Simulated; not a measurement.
# SiBCl: one candidate structure, part 2 of 3

Where does SiBCl go from the start given, KLiTe type (P4/nmm, No. 129)?

DFT r2SCAN, scalar-relativistic, plane waves, PAW. The steps go on from the part before.

## (3) A loose first relaxation

input.yaml

```yaml
crystal:
  lattice:
    - [3.9469810838, 0.0, 0.0]
    - [0.0, 3.9469810838, 0.0]
    - [0.0, 0.0, 6.2944519577]
  atoms:
    - { symbol: Si, position: [0.0, 0.0, 0.0] }
    - { symbol: Si, position: [0.5, 0.5, 0.0] }
    - { symbol: B, position: [0.5, 0.0, 0.67] }
    - { symbol: B, position: [0.0, 0.5, 0.33] }
    - { symbol: Cl, position: [0.5, 0.0, 0.2056] }
    - { symbol: Cl, position: [0.0, 0.5, 0.7944] }
basis:
  ecutwfc: 500
kpoints:
  mp_grid: { grid: [4, 4, 4] }
hamiltonian:
  xc: r2scan
scf:
  occupations: { method: gaussian, width: 0.1 }
  lower_state_search: "off"
output:
  forces: true
  stress: true
  eigenvalues: true
relax:
  adjacent_minimum: "off"
  f_tol: 0.04
  max_steps: 70
  cell: { stress_tol: 0.4 }
```

Started as:

```
> dft run input.yaml --threads 1 --pin off --max-ram 2560MiB --backend cpu --events-out ev --progress --plain --runs-dir out
```

Log:

```text
Warning: RAYON_NUM_THREADS=1 ignored (pool sized by the plan → 1); use --threads N
Engine: dft, aarch64-unknown-linux-gnu
Pseudopotentials: kind: paw
Pseudopotential: Si, paw, valence charge 4, recommended cutoff 500 eV (meta_gga), Si.paw
Pseudopotential: B, paw, valence charge 3, recommended cutoff 500 eV (meta_gga), B.paw
Pseudopotential: Cl, paw, valence charge 7, recommended cutoff 500 eV (meta_gga), Cl.paw
Functional definition: r2SCAN
  parameter k0 = 0.174
  parameter k1 = 0.065
  parameter a1 = 4.9479
  exchange = r2scan_x(k0 = k0, k1 = k1, a1 = a1)
  correlation = r2scan_c
Crystal: 6 atoms, lattice volume = 98.059 Å³
Basis set: ecut = 500 eV, 2503 PW (Γ), exchange–correlation on 120×120×192 points (64 copies of the dense FFT grid, shifted against one another)
Bands: 20, of which v1, the nominal top of the filled ones, is band 14 counted from 1 (13 counted from 0)
Symmetry: 16 space group operations
Space group: P4/nmm (ITA 129), of the structure as read, at distance tolerance 4.6e-5 Å
k-points: 18 of 64
Non-local potential: Si, projectors of the file, l = 0: 2, l = 1: 2, l = 2: 2
Non-local potential: B, projectors of the file, l = 0: 2, l = 1: 2, l = 2: 1
Non-local potential: Cl, projectors of the file, l = 0: 2, l = 1: 2, l = 2: 2
PAW form: soft (Blöchl's): semilocal exchange-correlation on the pseudo side does not see the compensation charge
PAW frozen core: Si, regenerated for the run's functional (the file was generated under x = pbe(κ = 0.804, μ = 0.2195149727645171), c = pbe(β = 0.06672455060314922))
PAW frozen core: B, regenerated for the run's functional (the file was generated under x = pbe(κ = 0.804, μ = 0.2195149727645171), c = pbe(β = 0.06672455060314922))
PAW frozen core: Cl, regenerated for the run's functional (the file was generated under x = pbe(κ = 0.804, μ = 0.2195149727645171), c = pbe(β = 0.06672455060314922))
PAW one-centre angular grid: Si, 302 points (default); XC on 160 Gauss nodes
PAW one-centre angular grid: B, 302 points (default); XC on 160 Gauss nodes
PAW one-centre angular grid: Cl, 302 points (default); XC on 160 Gauss nodes
Initial density: superposition of atomic densities (neutral atoms: chi_scale 0, normalization atom), corrected by the library's trained network
Initial wavefunctions: pseudopotential atomic-orbital guess
Functional: x = r2scan, c = r2scan; τ floored in thin density (d = 2e-4 eV/Å³)
SCF iter   1: F=-3743.768246 eV  HF=-3743.726834 eV  |F-HF|=4.14e-2  |Δ(HF+E_count)|=         —  Δρ=6.70e-3  dr2=4.34e-2  dr2_τ=2.77e-2  ethr=1.77e-3  ⟨swp⟩=6.5  Hψ=2114  notcnv=0
preconditioner: auto → Kerker (q_TF=auto, 2.214 Å⁻¹)  [metal: Δε(μ)=0.061 eV  Ē_g=7.424 eV  σ=0.100 eV  W_gap=0.33  n_scr=16 (ndim 8)  ℏωp=18.4 eV  f_vac=0.000  D(μ)=2.87/eV (n_scr^D=20)]
SCF iter   2: F=-3743.784209 eV  HF=-3743.787563 eV  |F-HF|=3.35e-3  |Δ(HF+E_count)|=   6.07e-2  Δρ=3.88e-3  dr2=1.41e-2  dr2_τ=2.33e-4  ethr=1.55e-4  ⟨swp⟩=2.0  Hψ=892  notcnv=0  defer=9
SCF iter   3: F=-3743.788146 eV  HF=-3743.789203 eV  |F-HF|=1.06e-3  |Δ(HF+E_count)|=   1.64e-3  Δρ=1.06e-3  dr2=1.95e-3  dr2_τ=3.35e-4  ethr=5.05e-5  ⟨swp⟩=2.3  Hψ=591  notcnv=0  defer=9
SCF iter   4: F=-3743.789074 eV  HF=-3743.789154 eV  |F-HF|=7.95e-5  |Δ(HF+E_count)|=   4.98e-5  Δρ=4.45e-4  dr2=3.59e-4  dr2_τ=1.78e-6  ethr=6.96e-6  ⟨swp⟩=2.1  Hψ=542  notcnv=0  defer=9
SCF iter   5: F=-3743.789238 eV  HF=-3743.789235 eV  |F-HF|=3.29e-6  |Δ(HF+E_count)|=   8.15e-5  Δρ=1.22e-4  dr2=1.96e-5  dr2_τ=7.37e-7  ethr=1.28e-6  ⟨swp⟩=2.4  Hψ=629  notcnv=0  defer=9
SCF iter   6: F=-3743.789241 eV  HF=-3743.789242 eV  |F-HF|=2.40e-7  |Δ(HF+E_count)|=   6.48e-6  Δρ=3.15e-5  dr2=2.12e-6  dr2_τ=3.52e-8  ethr=7.01e-8  ⟨swp⟩=2.7  Hψ=593  notcnv=0  defer=9
SCF iter   7: F=-3743.789242 eV  HF=-3743.789242 eV  |F-HF|=5.43e-10  |Δ(HF+E_count)|=   5.22e-7  Δρ=8.43e-6  dr2=1.18e-7  dr2_τ=2.08e-9  ethr=7.56e-9  ⟨swp⟩=2.4  Hψ=503  notcnv=0  defer=9
SCF iter   8: F=-3743.789242 eV  HF=-3743.789242 eV  |F-HF|=1.71e-9  |Δ(HF+E_count)|=   3.66e-8  Δρ=1.93e-6  dr2=8.47e-9  dr2_τ=5.46e-11  ethr=3.57e-10  ⟨swp⟩=6.3  Hψ=1460  notcnv=0
SCF 1 converged in 8 iterations: F = -3743.789242 eV  dr2 = 8.47e-9
relax step   1: F+E_penalty+E_count = -3743.78924217 eV  Δ(F+E_penalty+E_count) = +0.000e0 eV  max|allowed force component| = 3.805e0 eV/Å  Δτ_max = 0.0000 Å  P = +15.328 GPa  Ω = 98.059 Å³  (8 SCF iters, dr2 threshold 1.00e-7 eV, accepted)
Crystal: 6 atoms, lattice volume = 101.752 Å³
Basis set: ecut = 500 eV, 2607 PW (Γ), exchange–correlation on 120×120×192 points (64 copies of the dense FFT grid, shifted against one another)
Initial density: handed on by an earlier stage of this run
Initial wavefunctions: those handed on with the density
iter 1 solved again at ethr=1.27e-3 eV; its pass at ethr=3.10e-3 eV (dr2=3.56e-1 eV) is discarded
SCF iter   1: F=-3745.491149 eV  HF=-3745.656174 eV  |F-HF|=1.65e-1  |Δ(HF+E_count)|=         —  Δρ=1.17e-2  dr2=3.77e-1  dr2_τ=4.97e-1  ethr=1.27e-3  ⟨swp⟩=1.0  Hψ=2630  notcnv=0
preconditioner: auto → Kerker (q_TF=auto, 2.200 Å⁻¹)  [metal: Δε(μ)=0.027 eV  Ē_g=9.123 eV  σ=0.100 eV  W_gap=0.15  n_scr=20 (ndim 8)  ℏωp=19.5 eV  f_vac=0.000  D(μ)=7.44/eV (n_scr^D=90)]
SCF iter   2: F=-3745.699003 eV  HF=-3745.745828 eV  |F-HF|=4.68e-2  |Δ(HF+E_count)|=   8.97e-2  Δρ=5.91e-3  dr2=9.05e-2  dr2_τ=2.71e-3  ethr=1.27e-3  ⟨swp⟩=3.0  Hψ=792  notcnv=0
SCF iter   3: F=-3745.738402 eV  HF=-3745.746146 eV  |F-HF|=7.74e-3  |Δ(HF+E_count)|=   3.17e-4  Δρ=2.84e-3  dr2=1.99e-2  dr2_τ=7.95e-4  ethr=3.23e-4  ⟨swp⟩=1.7  Hψ=565  notcnv=0
SCF iter   4: F=-3745.746163 eV  HF=-3745.746509 eV  |F-HF|=3.46e-4  |Δ(HF+E_count)|=   3.63e-4  Δρ=8.28e-4  dr2=1.74e-3  dr2_τ=3.58e-5  ethr=7.12e-5  ⟨swp⟩=2.3  Hψ=640  notcnv=0
SCF iter   5: F=-3745.746706 eV  HF=-3745.746688 eV  |F-HF|=1.84e-5  |Δ(HF+E_count)|=   1.79e-4  Δρ=2.77e-4  dr2=1.18e-4  dr2_τ=2.16e-6  ethr=6.23e-6  ⟨swp⟩=2.6  Hψ=624  notcnv=0
SCF iter   6: F=-3745.746741 eV  HF=-3745.746738 eV  |F-HF|=2.44e-6  |Δ(HF+E_count)|=   5.07e-5  Δρ=5.84e-5  dr2=4.05e-6  dr2_τ=2.66e-7  ethr=4.22e-7  ⟨swp⟩=2.4  Hψ=555  notcnv=0
SCF iter   7: F=-3745.746741 eV  HF=-3745.746741 eV  |F-HF|=2.22e-7  |Δ(HF+E_count)|=   2.78e-6  Δρ=1.44e-5  dr2=2.07e-7  dr2_τ=4.88e-9  ethr=2.14e-9  ⟨swp⟩=7.3  Hψ=1836  notcnv=0
SCF 2 converged in 7 iterations: F = -3745.746741 eV  dr2 = 2.07e-7
relax step   2: F+E_penalty+E_count = -3745.74674134 eV  Δ(F+E_penalty+E_count) = -1.957e0 eV  max|allowed force component| = 3.303e0 eV/Å  Δτ_max = 0.1950 Å  P = +8.450 GPa  Ω = 101.752 Å³  energy of the carried Pulay correction = -2.132e-4 eV  (7 SCF iters, dr2 threshold 6.00e-7 eV, accepted)
Crystal: 6 atoms, lattice volume = 104.004 Å³
Basis set: ecut = 500 eV, 2639 PW (Γ), exchange–correlation on 120×120×192 points (64 copies of the dense FFT grid, shifted against one another)
SCF iter   1: F=-3746.962614 eV  HF=-3747.648313 eV  |F-HF|=6.86e-1  |Δ(HF+E_count)|=         —  Δρ=1.78e-2  dr2=1.01e0  dr2_τ=8.06e-1  ethr=3.10e-3  ⟨swp⟩=7.9  Hψ=2053  notcnv=0
preconditioner: auto → Kerker (q_TF=auto, 2.192 Å⁻¹)  [metal: Δε(μ)=0.006 eV  Ē_g=8.887 eV  σ=0.100 eV  W_gap=0.03  n_scr=20 (ndim 8)  ℏωp=19.3 eV  f_vac=0.001  D(μ)=8.24/eV (n_scr^D=106)]
SCF iter   2: F=-3747.445918 eV  HF=-3747.628030 eV  |F-HF|=1.82e-1  |Δ(HF+E_count)|=   2.03e-2  Δρ=7.20e-3  dr2=2.45e-1  dr2_τ=4.14e-3  ethr=3.10e-3  ⟨swp⟩=2.8  Hψ=878  notcnv=0  defer=16
SCF iter   3: F=-3747.597017 eV  HF=-3747.602489 eV  |F-HF|=5.47e-3  |Δ(HF+E_count)|=   2.55e-2  Δρ=3.04e-3  dr2=2.13e-2  dr2_τ=1.13e-3  ethr=8.76e-4  ⟨swp⟩=2.4  Hψ=583  notcnv=0  defer=16
SCF iter   4: F=-3747.603018 eV  HF=-3747.604633 eV  |F-HF|=1.62e-3  |Δ(HF+E_count)|=   2.14e-3  Δρ=1.44e-3  dr2=5.41e-3  dr2_τ=1.22e-4  ethr=7.62e-5  ⟨swp⟩=2.3  Hψ=618  notcnv=0  defer=16
SCF iter   5: F=-3747.604855 eV  HF=-3747.604888 eV  |F-HF|=3.33e-5  |Δ(HF+E_count)|=   2.55e-4  Δρ=3.48e-4  dr2=2.81e-4  dr2_τ=4.00e-6  ethr=1.93e-5  ⟨swp⟩=2.7  Hψ=643  notcnv=0  defer=16
SCF iter   6: F=-3747.604960 eV  HF=-3747.604956 eV  |F-HF|=4.43e-6  |Δ(HF+E_count)|=   6.74e-5  Δρ=1.11e-4  dr2=1.77e-5  dr2_τ=4.34e-7  ethr=1.01e-6  ⟨swp⟩=2.6  Hψ=567  notcnv=0  defer=16
SCF iter   7: F=-3747.604964 eV  HF=-3747.604964 eV  |F-HF|=4.78e-7  |Δ(HF+E_count)|=   8.74e-6  Δρ=2.45e-5  dr2=1.39e-6  dr2_τ=2.96e-8  ethr=6.31e-8  ⟨swp⟩=2.2  Hψ=537  notcnv=0  defer=16
SCF iter   8: F=-3747.604965 eV  HF=-3747.604965 eV  |F-HF|=1.67e-8  |Δ(HF+E_count)|=   3.04e-7  Δρ=5.38e-6  dr2=4.44e-8  dr2_τ=1.37e-9  ethr=2.14e-9  ⟨swp⟩=7.8  Hψ=1717  notcnv=0
SCF 3 converged in 8 iterations: F = -3747.604965 eV  dr2 = 4.44e-8
relax step   3: F+E_penalty+E_count = -3747.60496476 eV  Δ(F+E_penalty+E_count) = -1.858e0 eV  max|allowed force component| = 3.169e0 eV/Å  Δτ_max = 0.1948 Å  P = +2.349 GPa  Ω = 104.004 Å³  energy of the carried Pulay correction = -3.394e-4 eV  (8 SCF iters, dr2 threshold 6.00e-7 eV, accepted)
[... from here on, the SCF cycles and remarks between the steps are left out ...]
relax step   4: F+E_penalty+E_count = -3749.39904255 eV  Δ(F+E_penalty+E_count) = -1.794e0 eV  max|allowed force component| = 2.396e0 eV/Å  Δτ_max = 0.1948 Å  P = -2.911 GPa  Ω = 103.828 Å³  energy of the carried Pulay correction = -3.296e-4 eV  (8 SCF iters, dr2 threshold 6.00e-7 eV, accepted)
relax step   5: F+E_penalty+E_count = -3751.28946646 eV  Δ(F+E_penalty+E_count) = -1.890e0 eV  max|allowed force component| = 3.263e0 eV/Å  Δτ_max = 0.1955 Å  P = -6.650 GPa  Ω = 101.298 Å³  energy of the carried Pulay correction = -1.874e-4 eV  (7 SCF iters, dr2 threshold 6.00e-7 eV, accepted)
relax step   6: F+E_penalty+E_count = -3753.08737242 eV  Δ(F+E_penalty+E_count) = -1.798e0 eV  max|allowed force component| = 2.949e0 eV/Å  Δτ_max = 0.1952 Å  P = -6.891 GPa  Ω = 98.258 Å³  energy of the carried Pulay correction = -1.169e-5 eV  (7 SCF iters, dr2 threshold 6.00e-7 eV, accepted)
relax step   7: F+E_penalty+E_count = -3754.39660737 eV  Δ(F+E_penalty+E_count) = -1.309e0 eV  max|allowed force component| = 1.980e0 eV/Å  Δτ_max = 0.1943 Å  P = -4.122 GPa  Ω = 94.607 Å³  energy of the carried Pulay correction = +2.066e-4 eV  (7 SCF iters, dr2 threshold 6.00e-7 eV, accepted)
relax step   8: F+E_penalty+E_count = -3755.05448105 eV  Δ(F+E_penalty+E_count) = -6.579e-1 eV  max|allowed force component| = 7.790e-1 eV/Å  Δτ_max = 0.1950 Å  P = +0.643 GPa  Ω = 91.626 Å³  energy of the carried Pulay correction = +3.912e-4 eV  (7 SCF iters, dr2 threshold 6.00e-7 eV, accepted)
relax step   9: F+E_penalty+E_count = -3755.37145151 eV  Δ(F+E_penalty+E_count) = -3.170e-1 eV  max|allowed force component| = 7.388e-1 eV/Å  Δτ_max = 0.1904 Å  P = +1.165 GPa  Ω = 93.878 Å³  energy of the carried Pulay correction = +2.513e-4 eV  (6 SCF iters, dr2 threshold 6.00e-7 eV, accepted)
relax step  10: F+E_penalty+E_count = -3755.77221366 eV  Δ(F+E_penalty+E_count) = -4.008e-1 eV  max|allowed force component| = 7.066e-1 eV/Å  Δτ_max = 0.1974 Å  P = -0.136 GPa  Ω = 97.654 Å³  energy of the carried Pulay correction = +2.388e-5 eV  (6 SCF iters, dr2 threshold 6.00e-7 eV, accepted)
relax step  11: F+E_penalty+E_count = -3756.00881843 eV  Δ(F+E_penalty+E_count) = -2.366e-1 eV  max|allowed force component| = 2.403e-1 eV/Å  Δτ_max = 0.1951 Å  P = +1.432 GPa  Ω = 100.902 Å³  energy of the carried Pulay correction = -1.648e-4 eV  (7 SCF iters, dr2 threshold 6.00e-7 eV, accepted)
relax step  12: F+E_penalty+E_count = -3756.02917203 eV  Δ(F+E_penalty+E_count) = -2.035e-2 eV  max|allowed force component| = 2.639e-1 eV/Å  Δτ_max = 0.0860 Å  P = +1.294 GPa  Ω = 103.771 Å³  energy of the carried Pulay correction = -3.264e-4 eV  (6 SCF iters, dr2 threshold 6.00e-7 eV, accepted)
relax step  13: F+E_penalty+E_count = -3756.04721742 eV  Δ(F+E_penalty+E_count) = -1.805e-2 eV  max|allowed force component| = 5.583e-2 eV/Å  Δτ_max = 0.0395 Å  P = -0.338 GPa  Ω = 107.085 Å³  energy of the carried Pulay correction = -5.075e-4 eV  (7 SCF iters, dr2 threshold 6.00e-7 eV, accepted)
relax step  14: F+E_penalty+E_count = -3756.05115863 eV  Δ(F+E_penalty+E_count) = -3.941e-3 eV  max|allowed force component| = 2.833e-2 eV/Å  Δτ_max = 0.0349 Å  P = +0.148 GPa  Ω = 108.386 Å³  energy of the carried Pulay correction = -5.770e-4 eV  (5 SCF iters, dr2 threshold 6.00e-7 eV, accepted)
Basis set: ecut = 500 eV, 2757 PW (Γ), exchange–correlation on 128×128×180 points (64 copies of the dense FFT grid, shifted against one another)
Initial wavefunctions: pseudopotential atomic-orbital guess (no wavefunctions were taken with the density)
iter 1 solved again at ethr=9.61e-7 eV; its pass at ethr=3.10e-3 eV (dr2=2.69e-4 eV) is discarded
SCF iter   1: F=-3756.052435 eV  HF=-3756.052355 eV  |F-HF|=7.97e-5  |Δ(HF+E_count)|=         —  Δρ=1.35e-4  dr2=2.09e-6  dr2_τ=6.55e-6  ethr=9.61e-7  ⟨swp⟩=3.1  Hψ=3252  notcnv=0
preconditioner: auto → Kerker (q_TF=auto, 2.177 Å⁻¹)  [metal: Δε(μ)=0.017 eV  Ē_g=10.319 eV  σ=0.100 eV  W_gap=0.09  n_scr=20 (ndim 8)  ℏωp=18.9 eV  f_vac=0.009  D(μ)=3.34/eV (n_scr^D=28)]
SCF iter   2: F=-3756.052437 eV  HF=-3756.052424 eV  |F-HF|=1.28e-5  |Δ(HF+E_count)|=   6.91e-5  Δρ=7.29e-5  dr2=7.18e-7  dr2_τ=9.46e-7  ethr=7.47e-9  ⟨swp⟩=2.0  Hψ=616  notcnv=0
SCF iter   3: F=-3756.052437 eV  HF=-3756.052437 eV  |F-HF|=4.48e-8  |Δ(HF+E_count)|=   1.30e-5  Δρ=5.04e-6  dr2=3.83e-8  dr2_τ=2.97e-9  ethr=2.57e-9  ⟨swp⟩=2.0  Hψ=609  notcnv=0
SCF iter   4: F=-3756.052437 eV  HF=-3756.052437 eV  |F-HF|=1.87e-9  |Δ(HF+E_count)|=   5.43e-8  Δρ=2.07e-6  dr2=4.77e-9  dr2_τ=5.44e-10  ethr=1.37e-10  ⟨swp⟩=2.0  Hψ=573  notcnv=0
SCF iter   5: F=-3756.052437 eV  HF=-3756.052437 eV  |F-HF|=4.78e-10  |Δ(HF+E_count)|=   2.52e-9  Δρ=8.55e-7  dr2=7.17e-10  dr2_τ=2.02e-11  ethr=1.37e-11  ⟨swp⟩=5.7  Hψ=1356  notcnv=0
SCF 15 converged in 5 iterations: F = -3756.052437 eV  dr2 = 7.17e-10
relax step  15: F+E_penalty+E_count = -3756.05243748 eV  Δ(F+E_penalty+E_count) = -1.279e-3 eV  max|allowed force component| = 2.790e-2 eV/Å  Δτ_max = 0.0000 Å  P = +0.160 GPa  Ω = 108.386 Å³  stress off target by 1.66e-1 GPa  SCF on the basis re-selected at this cell (its energy is not comparable with the rows above)  (5 SCF iters)
basis re-selected at this cell: Δ(F+E_penalty+E_count) = -1.279e-3 eV, ΔP = +0.012 GPa vs the last step (what re-selecting the basis moved, of the pressure what is left beyond the Pulay correction that the steps carried, after the strain that the cell walked since its last selection, with what the two solves' SCF thresholds leave and, on support functions, any second-order correction that the steps lacked; it is no measure of the basis error at this ecutwfc). The dense FFT grid was sized anew with the basis: this SCF ran on 32×32×45 points, the steps before it on 30×30×48, so part of this shift can come from that change (see relax.cell in the input reference). This SCF's stress stands 1.66e-1 GPa from its target on what of the cell is left free (relax.cell.stress_tol is 4.00e-1 GPa) and its largest allowed force component is 2.79e-2 eV/Å (relax.f_tol is 4.00e-2 eV/Å): within both
SCF converged after 5 iterations
Free energy (F): -3756.052437 eV
Harris-Foulkes:  -3756.052437 eV  (|F-HF|=4.78e-10)
Internal energy: -3756.035726 eV  (E = F + TS)
E sigma→0 (E₀):  -3756.044082 eV
Entropy (-TS):   -0.016712 eV (-2.785 meV/atom)
Fermi energy:    4.740509 eV
--- Per-component energies (eV) ---
  E_band       = -52.418334
  E_kinetic    = 491.644144
  E_local      = -726.642283  (includes V_loc(G=0)·N_el)
  E_nonlocal   = 130.837573
  E_hartree    = 238.384262
  E_xc         = -371.051696
  E_vxc        = -448.173691  (∫ρ·V_xc dr)
  E_paw        = -2530.232177  (= ΣΔE_a)
  E_vpaw       = 0.760487  (= ΣTr[D̂ρ^β])
  E_aug_tail   = 0.000080  (compensation charges beyond the density's cutoff)
  E_vtau       = 22.386510  (kinetic-family band-sum trace: ∫τ·v_τ [+ j·A + Jᵃ·Aᵃ] dr)
  E_ewald      = -988.513065
  E_core_change = -0.462564  (= ΣΔE_core)
  E_smearing   = -0.016712  (= −TS)
  E_closure    = 0.000000  (closes the sum)
  Σ components = -3756.052437   (vs F -3756.052437, Δ=0.00e0)
--- Forces (eV/Å), atoms counted from 1 ---
  atom   1  Si     0.00000000     0.00000000    -0.00000000
  atom   2  Si     0.00000000     0.00000000     0.00000000
  atom   3  B     -0.00000000     0.00000000    -0.02790148
  atom   4  B      0.00000000     0.00000000     0.02790148
  atom   5  Cl     0.00000000     0.00000000     0.00246006
  atom   6  Cl     0.00000000     0.00000000    -0.00246006
  max |Σ_I F_I| component: 3.47e-18 eV/Å
--- Stress (GPa, compression-positive) ---
        0.157186       0.000000       0.000000
        0.000000       0.157186       0.000000
        0.000000       0.000000       0.165758
  P = ⅓ Tr σ = 0.1600 GPa (1.600 kbar)
--- Band table (eV; the first three rows and the last of 18) ---
  k-point 0: bands = ["-12.7572", "-12.1322", "-6.9831", "-2.0768", "-1.8522", "-1.8522", "0.0232", "0.5492", "0.5860", "0.8039", "0.8039", "2.2801", "2.2801", "4.8828", "4.8828", "7.1581", "7.9423", "8.7983", "9.5806", "10.3928"]
  k-point 1: bands = ["-12.6888", "-12.2158", "-6.9526", "-2.3541", "-1.8085", "-1.8085", "0.4660", "0.5600", "0.5995", "0.5995", "0.7513", "2.4970", "2.4970", "4.8131", "4.8131", "7.0122", "7.2061", "8.1930", "9.4460", "10.4194"]
  k-point 2: bands = ["-12.5806", "-12.3391", "-6.9213", "-2.5732", "-1.7611", "-1.7611", "0.4235", "0.4235", "0.5709", "0.8980", "0.9091", "2.6892", "2.6892", "4.7353", "4.7353", "6.6250", "6.8790", "7.5528", "9.4524", "10.4468"]
  k-point 17: bands = ["-12.2257", "-12.2257", "-4.7046", "-4.7046", "-4.2366", "-4.2366", "-0.4662", "-0.4662", "1.0525", "1.0525", "2.2248", "2.2248", "6.2306", "6.2306", "7.8649", "7.8649", "8.0974", "8.0974", "10.2751", "10.2751"]
--- Relaxed structure (14 steps of the walk, 14 accepted, 1 SCFs on fresh bases) ---
  F+E_penalty+E_count = -3756.05243748 eV   max|allowed force component| = 2.790e-2 eV/Å   (the final SCF, on the basis selected at the relaxed cell)
  cell:  # Å, volume = 108.3861 Å³
    - [4.268830715940135, -4.203551507665186e-33, 0.0]
    - [-4.285974086246856e-33, 4.268830715940135, 0.0]
    - [0.0, 0.0, 5.947791277624821]
  atoms:
    - { symbol: Si, position: [4.7873753273288984e-35, 8.402526702577929e-36, 1.1023825347366236e-18] }
    - { symbol: Si, position: [0.49999999999999994, 0.49999999999999994, 1.1023825347366236e-18] }
    - { symbol: B, position: [0.49999999999999994, -1.6614447884492503e-35, 0.9800319564839932] }
    - { symbol: B, position: [-1.970543407791716e-34, 0.49999999999999994, 0.019968043516006905] }
    - { symbol: Cl, position: [0.49999999999999994, 9.879719487719104e-36, 0.31573895118975126] }
    - { symbol: Cl, position: [1.3574289829911342e-34, 0.49999999999999994, 0.6842610488102484] }
```

It took 3.2 min on 1 thread of Arm Neoverse N1, shared host; peak memory 0.57 GiB.

The steps of the relaxation:

| step | energy from step 1 (eV/cell) | largest force component (eV/Å) | pressure (GPa) | volume (Å³) |
| --- | --- | --- | --- | --- |
| 1 | 0.0000 | 3.8053 | 15.33 | 98.06 |
| 2 | -1.9575 | 3.3026 | 8.45 | 101.75 |
| 3 | -3.8157 | 3.1693 | 2.35 | 104.00 |
| 4 | -5.6098 | 2.3958 | -2.91 | 103.83 |
| 5 | -7.5002 | 3.2631 | -6.65 | 101.30 |
| 6 | -9.2981 | 2.9491 | -6.89 | 98.26 |
| 7 | -10.6074 | 1.9804 | -4.12 | 94.61 |
| 8 | -11.2652 | 0.7790 | 0.64 | 91.63 |
| 9 | -11.5822 | 0.7388 | 1.16 | 93.88 |
| 10 | -11.9830 | 0.7066 | -0.14 | 97.65 |
| 11 | -12.2196 | 0.2403 | 1.43 | 100.90 |
| 12 | -12.2399 | 0.2639 | 1.29 | 103.77 |
| 13 | -12.2580 | 0.0558 | -0.34 | 107.08 |
| 14 | -12.2619 | 0.0283 | 0.15 | 108.39 |
| 15 | -12.2632 | 0.0279 | 0.16 | 108.39 |

Step 1 is the start. Step 15 repeats the geometry before it on a plane-wave basis chosen anew for that cell, so its energy need not be comparable with the rows above.

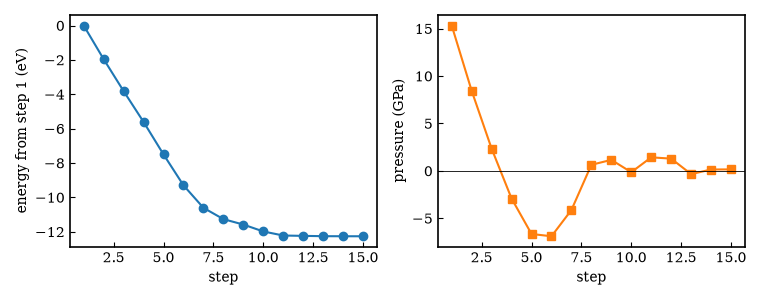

Energy and pressure along the relaxation.

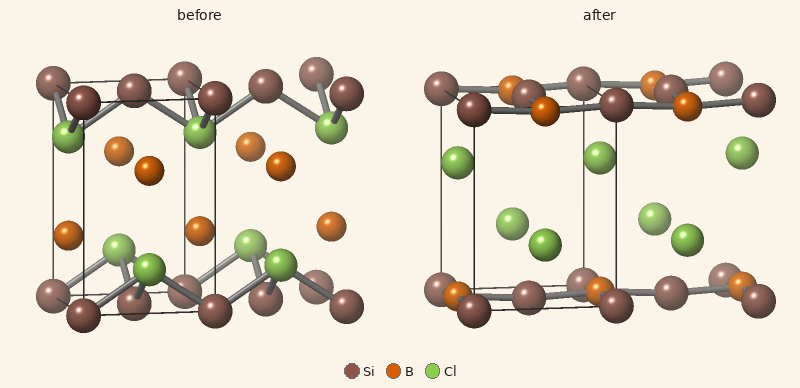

The structure before (left) and after (right) the relaxation, drawn at the same scale.

|  | before | after | change |
| --- | --- | --- | --- |
| a (Å) | 3.947 | 4.269 | +8.2 % |
| b (Å) | 3.947 | 4.269 | +8.2 % |
| c (Å) | 6.294 | 5.948 | -5.5 % |
| volume (Å³/atom) | 16.34 | 18.06 | +10.5 % |
| shortest distance (Å) | 2.360 | 1.997 | -15.4 % |
| space group (0.01 Å) | P4/nmm | P4/nmm | same |

Forces and stress were held to the start's 16 operations: a distortion of lower symmetry was not tested.

(Part 2 of 3 ends here.)
